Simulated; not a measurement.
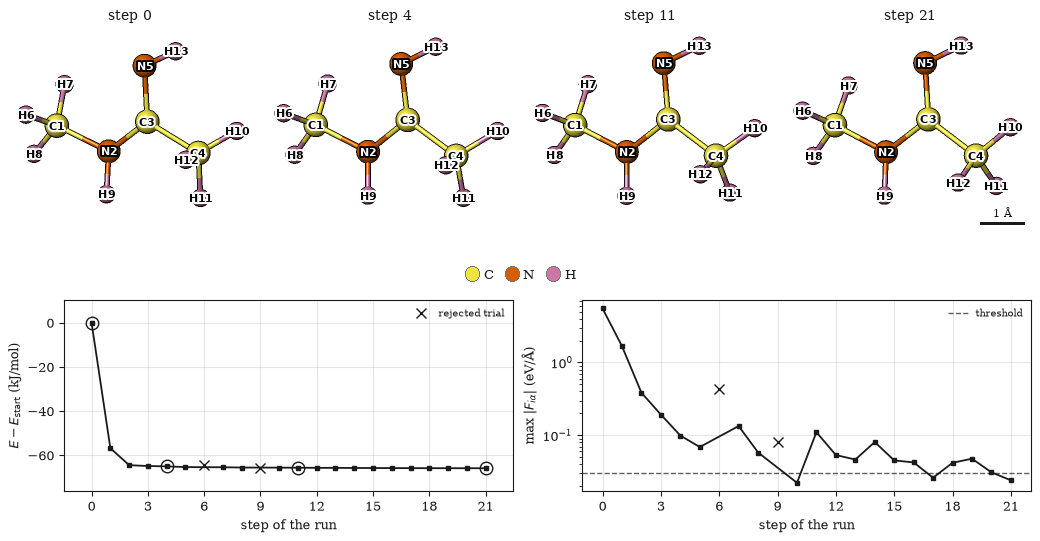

Frames of a relaxation of C3H8N2 (coarse preliminary run), marked on the history of the run. The picture is a ball-and-stick view, seen at a tilt.

The start comes from a force field.

All numbers below come from RKS PBE-D4/def2-SVP.

Input file:
```yaml
crystal:
  periodic: [false, false, false]
  atoms:
    - {symbol: C, position_ang: [-1.595700, 0.983300, 0.514200]}
    - {symbol: N, position_ang: [-0.874700, -0.048300, -0.079000]}
    - {symbol: C, position_ang: [0.461500, 0.000400, -0.163000]}
    - {symbol: C, position_ang: [1.301900, -1.256600, -0.527700]}
    - {symbol: N, position_ang: [1.167300, 1.065500, 0.095100]}
    - {symbol: H, position_ang: [-1.443300, 1.128500, 1.573500]}
    - {symbol: H, position_ang: [-1.393500, 1.986100, 0.022100]}
    - {symbol: H, position_ang: [-2.672800, 0.844200, 0.362600]}
    - {symbol: H, position_ang: [-1.303100, -0.942000, -0.001200]}
    - {symbol: H, position_ang: [2.028100, -1.036500, -1.212400]}
    - {symbol: H, position_ang: [0.536400, -1.991900, -0.956500]}
    - {symbol: H, position_ang: [1.687000, -1.695600, 0.393900]}
    - {symbol: H, position_ang: [2.121200, 0.928000, -0.006800]}
basis:
  gaussian: {orbitals: def2-SVP}
hamiltonian: {xc: pbe, dispersion: d4}
relax: {f_tol: 0.03, max_steps: 200}
```

Run as
```bash
dft run in.yaml --threads 4 --pin off --events-out ev --progress --plain --max-ram 10444MiB
```

> What happens along the run?

H12 moves most after the best rigid fit: 0.61 Å. Largest moves by element: H 0.61 Å, N 0.20 Å, C 0.09 Å. Some distances before and after: C4–H10 1.022 → 1.105 Å, N5–H13 0.969 → 1.029 Å, C1–N2 1.391 → 1.446 Å, N2–C3 1.340 → 1.379 Å. Bond angles that change, for instance: C4–C3–N5 114.5° → 126.6°, N2–C3–C4 121.6° → 113.8°, C3–C4–H11 104.2° → 111.1°. Among other motions, groups turn about C3–C4 by about 40°. After 19 accepted moves (21 points after the start) the energy has fallen by 65.8 kJ/mol. The largest force component goes from 5.5 to 0.024 eV/Å. The line search rejected the trial steps at points 6, 9 of the run, counted from 0. The forces were under the threshold at step 10 (counted from 0), but the run went on from there. From step 0 to 4: H13 moves most (0.14 Å), energy −64.9 kJ/mol. From step 4 to 11: H12 moves most (0.26 Å), energy −0.62 kJ/mol. From step 11 to 21: H12 moves most (0.24 Å), energy −0.23 kJ/mol.

```
step  E − E(0), kJ/mol  largest force component, eV/Å      note
   0              0.00                         5.5266          
   1            -56.68                         1.6724          
   2            -64.38                         0.3842          
   3            -64.76                         0.1922          
   4            -64.92                         0.0992          
   5            -65.26                         0.0689          
   6            -64.49                         0.4286  rejected
   7            -65.33                         0.1338          
   8            -65.45                         0.0580          
   9            -65.44                         0.0799  rejected
  10            -65.51                         0.0222          
  11            -65.54                         0.1102          
  12            -65.59                         0.0535          
  13            -65.60                         0.0463          
  14            -65.66                         0.0807          
  15            -65.67                         0.0451          
  16            -65.71                         0.0424          
  17            -65.73                         0.0261          
  18            -65.75                         0.0418          
  19            -65.76                         0.0477          
  20            -65.77                         0.0310          
  21            -65.77                         0.0240
```

The run behind this (13 atoms in its input) took 21 s on 4 threads of Arm Neoverse V2. The host was shared with other jobs. The program was a development build.
